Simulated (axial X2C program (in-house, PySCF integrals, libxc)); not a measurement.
RuN: relativistic diatomic calculation

System: RuN, single determinant with Ω = 1/2.
Method: PBEsol, two-component X2C with atomic mean-field Coulomb and Gaunt terms, Ru dyall-cv3z, N dyall-av3z (cores contracted) (axial X2C program (in-house, PySCF integrals, libxc)).

**Summary**

- outcome: converged
- bond length rₑ: 1.560 Å
- ωₑ: 1197 cm⁻¹
- energy at the minimum: −4580.35999 hartree
- depth below the fragments: 6.47 eV
- hardware: 1 thread of Arm Neoverse V1, 24 GiB of memory available, shared host
- wall time: 8.8 s
- peak memory: 0.84 GiB

**Notes**

To bear in mind: 5 of the 10 points asked for were kept.

**Input**
```
{"zs": [44, 7], "q": 0, "bas": ["dyall-cv3z", "dyall-av3z"], "levels": ["PBE0", "HF", "PBEsol"], "cc": true, "r0": 1.74, "thr": -2.0, "nmax": 90, "npts": 10, "nst": 2, "ntry": 6}
```

The line is the task of a batch: nuclear charges, charge, bases, the levels to run, a first guess of the distance and further settings. This report covers PBEsol with spin-orbit coupling. The log is that of the reference distance 1.543 Å.

The run was one of a batch that the task file lists, launched with:
```bash
python <driver script> task.json out
```

**The program's output**
```
two-component X2C + atomic mean field  PBEsol
basis functions 207  fitting functions 961  grid points 5071
iter        total energy     max residual
   1      -4580.353677607     3.58e-01
   2      -4580.356509188     2.67e-02
   3      -4580.358118520     1.45e-01
   4      -4580.359264121     5.09e-03
   5      -4580.359419056     4.19e-02
   6      -4580.359635254     5.52e-03
   7      -4580.359640257     8.79e-04
   8      -4580.359641588     8.12e-04
   9      -4580.359641715     8.23e-05
  10      -4580.359641731     5.27e-05
  11      -4580.359641732     1.51e-05
converged
one-electron -6524.52451915  Coulomb 1979.29062269  exact exchange 0.00000000  xc functional -138.51436882  nuclear repulsion 105.62967010  atomic mean-field constant -2.24104655
```

**The points of the curve**

| R (Å) | E (hartree) | dipole (D; origin at the first atom, positive when the second is positive) | highest filled (eV) | lowest empty (eV) |
| --- | --- | --- | --- | --- |
| 1.450 | −4580.342421 | −1.16 | −4.54 | −3.72 |
| 1.497 | −4580.354628 | −1.43 | −4.60 | −3.79 |
| 1.543 | −4580.359642 | −1.69 | −4.66 | −3.86 |
| 1.597 | −4580.358448 | −1.98 | −4.70 | −3.93 |
| 1.651 | −4580.351560 | −2.26 | −4.67 | −4.02 |

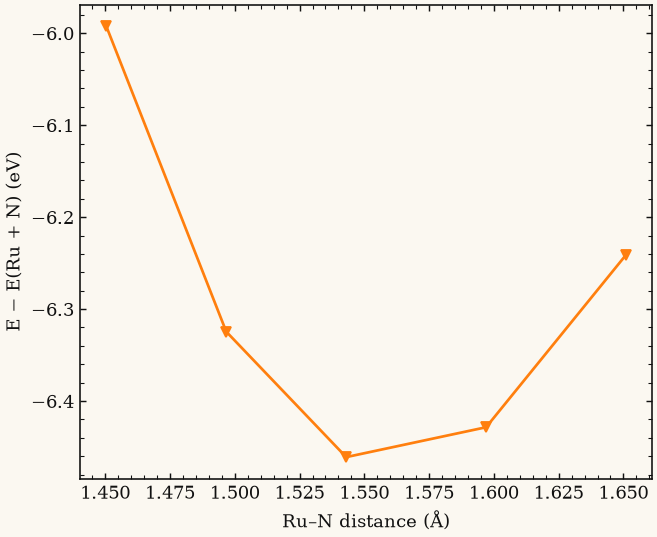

Energy at 5 bond lengths, for one set of occupations held fixed; the line joins the points. A polynomial of degree 3 through 5 points gives rₑ = 1.560 Å, ωₑ = 1197 cm⁻¹ and Bₑ = 0.5627 cm⁻¹. The minimum lies 6.47 eV below Ru + N, each computed as one determinant at the same level.

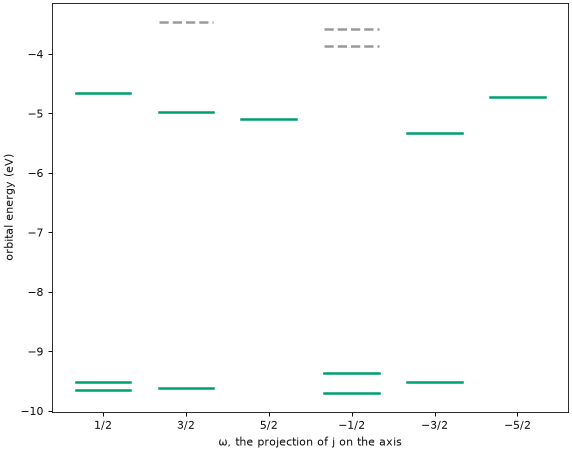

Orbital energies near the frontier at 1.54 Å, filled (solid) and empty (dashed). The highest filled spinor (1/2; 52 % Ru s, 21 % N p) lies at −4.66 eV, the lowest empty one (−1/2; 49 % Ru s, 23 % N p) at −3.86 eV.
